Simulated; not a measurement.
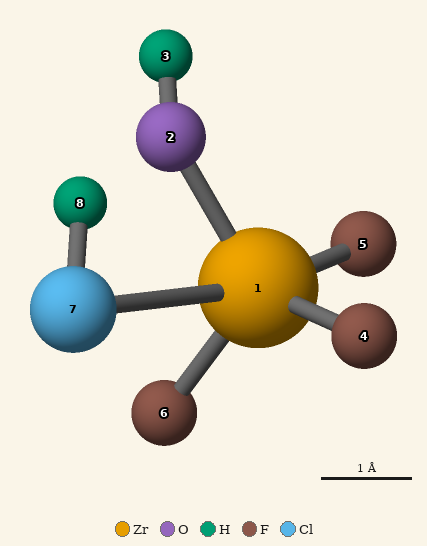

The input geometry (ball-and-stick view, seen at a tilt; atoms are numbered from 1 in the order of the input). Sticks mark near contacts. Bond lengths as drawn: Cl–H 1.32 Å, Cl–Zr 3.06 Å, F–Zr 1.90 to 1.91 Å, H–O 0.96 Å and O–Zr 1.98 Å.

## Nudged elastic band of ZrH2ClOF3

- system: ZrH2ClOF3
- method: RKS B3LYP-D4/def2-SVP

One setting was made poor on purpose. It belongs to a series of runs on one base structure; here: band between the two ends. Figures and captions count atoms from 1; the log counts them from 0 in places.

Log:
```
Engine: dft, aarch64-unknown-linux-gnu
Functional definition: B3LYP
  parameter a0 = 0.2
  parameter ax = 0.72
  parameter ac = 0.81
  exchange = (1 - a0 - ax)*slater_x + ax*b88_x + a0*exact_x
  correlation = (1 - ac)*vwn_rpa_c + ac*lyp_c
1188 factors; integrals over basis functions are off by at most 2.8e-4 eV
mean field evaluation 1: about -24020.3891 eV, gradient 8.1e1 eV
mean field evaluation 2: about -23960.3477 eV, gradient 2.0e2 eV
mean field evaluation 4: about -24031.2331 eV, gradient 6.2e0 eV
mean field evaluation 8: about -24031.3434 eV, gradient 2.9e-1 eV
mean field evaluation 16: about -24031.3436 eV, gradient 5.7e-5 eV
mean field -24031.34362147 eV, -883.1355890593 hartree, gradient 2.1e-5 eV, S^2 0.000000; 0 other end points of the search recorded, 0 dependent functions left out
the calculation of the forces begins
reference -24031.34394965 eV, -883.1356011196 hartree; 33, 33 occupied and 82, 82 virtual orbitals, 1188 factors
1191 factors; integrals over basis functions are off by at most 6.4e-4 eV
mean field evaluation 32: about -24032.2088 eV, gradient 5.4e-4 eV
mean field -24032.20882084 eV, -883.1673845498 hartree, gradient 2.6e-5 eV, S^2 0.000000; 0 other end points of the search recorded, 0 dependent functions left out
[... from here on the field's lines of each further geometry are left out, up to the last ...]
NEB iter   1: max|band force component| = 2.270e1 eV/Å  barrier→ = 3.3554 eV  barrier← = 4.2184 eV  Δτ_max = 0.2000 Å  (203 SCF iters)
NEB iter   2: max|band force component| = 1.956e0 eV/Å  barrier→ = 0.1173 eV  barrier← = 0.9803 eV  Δτ_max = 0.1910 Å  (171 SCF iters)
NEB iter   3: max|band force component| = 1.358e0 eV/Å  barrier→ = 0.0632 eV  barrier← = 0.9261 eV  Δτ_max = 0.1918 Å  (156 SCF iters)
NEB iter   4: max|band force component| = 3.946e0 eV/Å  barrier→ = 0.0618 eV  barrier← = 0.9247 eV  Δτ_max = 0.1001 Å  (155 SCF iters)
NEB iter   5: max|band force component| = 8.961e-1 eV/Å  barrier→ = 0.0587 eV  barrier← = 0.9216 eV  Δτ_max = 0.1638 Å  (158 SCF iters)
NEB iter   6: max|band force component| = 3.294e0 eV/Å  barrier→ = 0.0691 eV  barrier← = 0.9321 eV  Δτ_max = 0.0825 Å  (163 SCF iters)
NEB iter   7: max|band force component| = 4.657e-1 eV/Å  barrier→ = 0.0652 eV  barrier← = 0.9281 eV  CI = image 1  Δτ_max = 0.1642 Å  (155 SCF iters)
NEB iter   8: max|band force component| = 4.612e-1 eV/Å  barrier→ = 0.0538 eV  barrier← = 0.9168 eV  CI = image 1  Δτ_max = 0.0828 Å  (156 SCF iters)
NEB iter   9: max|band force component| = 5.294e-1 eV/Å  barrier→ = 0.0475 eV  barrier← = 0.9105 eV  CI = image 1  Δτ_max = 0.0410 Å  (155 SCF iters)
NEB iter  10: max|band force component| = 2.944e-1 eV/Å  barrier→ = 0.0457 eV  barrier← = 0.9086 eV  CI = image 1  Δτ_max = 0.0413 Å  (164 SCF iters)
NEB iter  11: max|band force component| = 1.009e-1 eV/Å  barrier→ = 0.0454 eV  barrier← = 0.9083 eV  CI = image 1  Δτ_max = 0.0825 Å  (163 SCF iters)
NEB iter  12: max|band force component| = 1.031e-1 eV/Å  barrier→ = 0.0453 eV  barrier← = 0.9082 eV  CI = image 1  Δτ_max = 0.0411 Å  (150 SCF iters)
NEB iter  13: max|band force component| = 8.125e-2 eV/Å  barrier→ = 0.0452 eV  barrier← = 0.9081 eV  CI = image 1  Δτ_max = 0.0274 Å  (157 SCF iters)
NEB iter  14: max|band force component| = 6.027e-2 eV/Å  barrier→ = 0.0452 eV  barrier← = 0.9081 eV  CI = image 1  Δτ_max = 0.0179 Å  (139 SCF iters)
the calculation of the forces begins
reference -24032.19252338 eV, -883.1667856291 hartree; 33, 33 occupied and 82, 82 virtual orbitals, 1189 factors
1189 factors; integrals over basis functions are off by at most 7.0e-4 eV
mean field evaluation 704: about -24031.2950 eV, gradient 1.2e-4 eV
mean field -24031.29496407 eV, -883.1338009327 hartree, gradient 2.2e-5 eV, S^2 0.000000; 1 other end points of the search recorded, 0 dependent functions left out
the calculation of the forces begins
reference -24031.29529046 eV, -883.1338129273 hartree; 33, 33 occupied and 82, 82 virtual orbitals, 1189 factors
NEB iter  15: max|band force component| = 1.765e-2 eV/Å  barrier→ = 0.0452 eV  barrier← = 0.9081 eV  CI = image 1  Δτ_max = 0.0000 Å  (277 SCF iters)
```

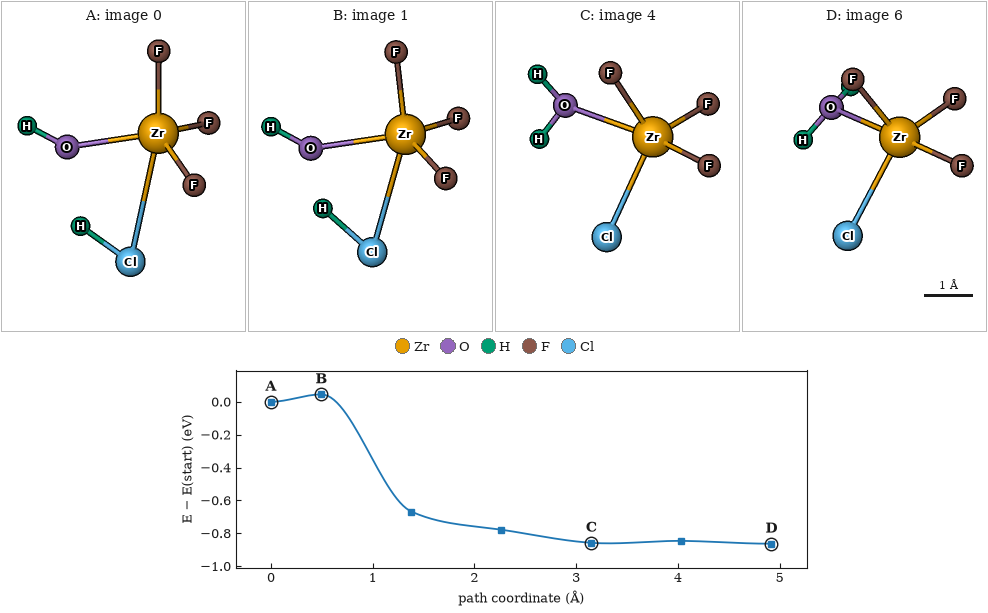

Images of the last band (counted from 0; ball-and-stick, seen at a tilt) above the energy along the path; the line is a cubic interpolation that uses the forces. The highest image is number 1, 0.045 eV above the start and 0.908 eV above the end (the climbing image); the end lies 0.863 eV below the start. A further maximum stands at image 5, −0.846 eV from the start, so the path isn't one elementary step. The path is 4.92 Å long. The band converged in 15 iterations.

```
Total energy: -24031.59493429 eV, -883.1448246350 hartree
Atom 0 at     0.092093    -0.199188     0.005493 Å, force     0.000553    -0.000146    -0.000918 eV/Å
Atom 1 at    -0.193555    -0.252857     2.032146 Å, force     0.000986    -0.000864     0.001969 eV/Å
Atom 2 at    -0.665110     0.228110     2.723574 Å, force    -0.000682    -0.000492    -0.000902 eV/Å
Atom 3 at     1.766941     0.406345    -0.669289 Å, force    -0.000928    -0.000588     0.000054 eV/Å
Atom 4 at    -1.018331     1.319366    -0.283600 Å, force     0.000196     0.000092    -0.000113 eV/Å
Atom 5 at    -0.755680    -1.516273    -1.077917 Å, force     0.000074     0.000756     0.000238 eV/Å
Atom 6 at     1.451988    -2.277630     1.373089 Å, force    -0.000535     0.000537     0.000823 eV/Å
Atom 7 at     0.644050    -1.375674     2.134002 Å, force     0.000337     0.000705    -0.001151 eV/Å
Dipole moment:    -0.206276     0.131921     0.670417 e Å
this run last wrote the band of iteration 15 to [file]
```

The last band as extended XYZ (Å, eV, eV/Å):
```
8
Properties=species:S:1:pos:R:3:forces:R:3 image=0 energy=-24031.63977
Zr   -0.0214   -0.0783    0.0338    0.0063  -0.0100  -0.0030
O    -0.1829   -0.1581    2.0032   -0.0120   0.0154  -0.0150
H    -0.6121    0.2998    2.7346    0.0046  -0.0004   0.0039
F     1.7159    0.3782   -0.6210   -0.0083  -0.0022   0.0037
F    -1.0665    1.4563   -0.3883   -0.0021   0.0010   0.0077
F    -0.9108   -1.4864   -0.9048    0.0070   0.0050   0.0030
Cl    1.5205   -2.4196    1.2579    0.0063  -0.0103  -0.0050
H     0.8795   -1.6596    2.1222   -0.0018   0.0016   0.0047
8
Properties=species:S:1:pos:R:3:forces:R:3 image=1 energy=-24031.59461
Zr    0.0921   -0.1992    0.0055    0.0006  -0.0001  -0.0009
O    -0.1936   -0.2529    2.0321    0.0010  -0.0009   0.0020
H    -0.6651    0.2281    2.7236   -0.0007  -0.0005  -0.0009
F     1.7669    0.4063   -0.6693   -0.0009  -0.0006   0.0001
F    -1.0183    1.3194   -0.2836    0.0002   0.0001  -0.0001
F    -0.7557   -1.5163   -1.0779    0.0001   0.0008   0.0002
Cl    1.4520   -2.2776    1.3731   -0.0005   0.0005   0.0008
H     0.6441   -1.3757    2.1340    0.0003   0.0007  -0.0012
8
Properties=species:S:1:pos:R:3:forces:R:3 image=2 energy=-24032.30735
Zr    0.3073   -0.3954   -0.0742    0.0640  -0.0743  -0.0180
O    -0.2681   -0.3330    2.0946    0.0058  -0.0182   0.0259
H    -0.8016    0.2168    2.6849   -0.0052   0.0037   0.0100
F     1.8272    0.4876   -0.7910    0.0196   0.0022  -0.0909
F    -0.9085    1.1000   -0.0362    0.0405  -0.0853   0.1341
F    -0.6005   -1.4996   -1.3225    0.0115   0.0048  -0.0966
Cl    1.5268   -2.1981    1.1437    0.0295   0.0149  -0.1425
H     0.2398   -1.0461    2.5382   -0.1656   0.1522   0.1781
8
Properties=species:S:1:pos:R:3:forces:R:3 image=3 energy=-24032.41765
Zr    0.4526   -0.3867   -0.0519    0.0112  -0.0020   0.0031
O    -0.5555   -0.5912    2.0165   -0.0179  -0.0253  -0.0133
H    -1.0757    0.1220    2.4165   -0.0103  -0.0054  -0.0161
F     1.8328    0.4759   -1.0367   -0.0028  -0.0137  -0.0394
F    -0.6434    1.1845    0.1960    0.0319   0.0169   0.0316
F    -0.5141   -1.5176   -1.2335   -0.0131   0.0027   0.0159
Cl    1.9108   -1.8548    1.2344    0.0317   0.0285  -0.0019
H    -0.0850   -1.0999    2.6962   -0.0307  -0.0018   0.0201
8
Properties=species:S:1:pos:R:3:forces:R:3 image=4 energy=-24032.49739
Zr    0.5814   -0.3186   -0.0048    0.0145   0.0028   0.0114
O    -0.7880   -0.8081    1.8600   -0.0070  -0.0146  -0.0072
H    -1.3036   -0.0653    2.2102   -0.0039  -0.0094  -0.0059
F     1.8263    0.3890   -1.2600   -0.0058  -0.0109  -0.0193
F    -0.3613    1.3144    0.3787    0.0189   0.0177   0.0094
F    -0.4236   -1.5549   -1.0462   -0.0100  -0.0008   0.0116
Cl    2.1465   -1.3705    1.4950    0.0057   0.0213   0.0011
H    -0.3553   -1.2537    2.6047   -0.0125  -0.0061  -0.0010
8
Properties=species:S:1:pos:R:3:forces:R:3 image=5 energy=-24032.48568
Zr    0.6775   -0.1993    0.0610   -0.0010   0.0005  -0.0004
O    -0.7565   -0.7287    1.8630   -0.0007  -0.0002   0.0003
H    -1.7207   -0.6719    1.9184   -0.0005  -0.0038  -0.0016
F     1.9289    0.2479   -1.3028   -0.0002  -0.0019  -0.0011
F    -0.1445    1.5094    0.3076    0.0024   0.0011   0.0005
F    -0.4319   -1.4350   -0.8848   -0.0010   0.0020   0.0008
Cl    2.2019   -1.1099    1.6855    0.0003   0.0013   0.0010
H    -0.4323   -1.2804    2.5896    0.0006   0.0011   0.0006
8
Properties=species:S:1:pos:R:3:forces:R:3 image=6 energy=-24032.50271
Zr    0.6895   -0.1081    0.1304    0.0066  -0.0035   0.0057
O    -0.8820   -0.7407    1.7906   -0.0055  -0.0114   0.0141
H    -1.6006   -1.3280    1.5102    0.0158   0.0058   0.0065
F     1.9586    0.1423   -1.2673    0.0020   0.0006   0.0004
F     0.0643    1.6706    0.4020    0.0009   0.0018   0.0013
F    -0.5343   -1.2649   -0.7954   -0.0042  -0.0029  -0.0009
Cl    2.1501   -0.9536    1.8439   -0.0011   0.0037  -0.0077
H    -0.5232   -1.0855    2.6232   -0.0144   0.0058  -0.0195
```

This output came from the following input.

The input:
```yaml
crystal:
  periodic: [false, false, false]
  atoms:
    - { symbol: Zr, position_ang: [-0.021358, -0.078315, 0.033811] }
    - { symbol: O, position_ang: [-0.182932, -0.158122, 2.003154] }
    - { symbol: H, position_ang: [-0.612083, 0.299768, 2.734587] }
    - { symbol: F, position_ang: [1.715932, 0.378185, -0.62104] }
    - { symbol: F, position_ang: [-1.066476, 1.456324, -0.388312] }
    - { symbol: F, position_ang: [-0.910751, -1.486419, -0.904811] }
    - { symbol: Cl, position_ang: [1.520537, -2.419575, 1.257904] }
    - { symbol: H, position_ang: [0.879529, -1.659648, 2.122206] }
basis:
  gaussian: { orbitals: def2-SVP }
hamiltonian:
  xc: b3lyp
  dispersion: d4
neb:
  order_check: false
  images: 5
  f_tol: 0.05
  max_iterations: 60
  initial_path: linear
  final_atoms:
    - { symbol: Zr, position_ang: [0.44589146, -0.23321394, -0.05079389] }
    - { symbol: O, position_ang: [-0.42895397, -0.50298722, 2.13735931] }
    - { symbol: H, position_ang: [-1.29745064, -0.92763596, 2.21096534] }
    - { symbol: F, position_ang: [1.0801698, -0.27040242, -1.84608231] }
    - { symbol: F, position_ang: [0.33068933, 1.64001648, 0.27502917] }
    - { symbol: F, position_ang: [-1.24049183, -1.11370552, -0.32263527] }
    - { symbol: Cl, position_ang: [2.27524012, -1.35203007, 1.03816404] }
    - { symbol: H, position_ang: [0.15730374, -0.90784335, 2.79549261] }
```

Launched with:
```bash
dft run input.yaml --threads 4 --pin off --max-ram 5120MiB --backend cpu --events-out ev --progress --plain --runs-dir out
```

Key numbers:

| quantity | value |
| --- | --- |
| outcome | converged |
| highest image above the start | 0.045 eV |
| highest image above the end | 0.908 eV |
| hardware | 4 threads of Arm Neoverse V1, 24 GiB of memory available, shared host |
| wall time | 2.8 min (CPU time 11 min) |
| peak memory | 0.29 GiB |

A deliberately poor setting: straight start. Whether the highest image is a saddle point, and of what order, was not checked.
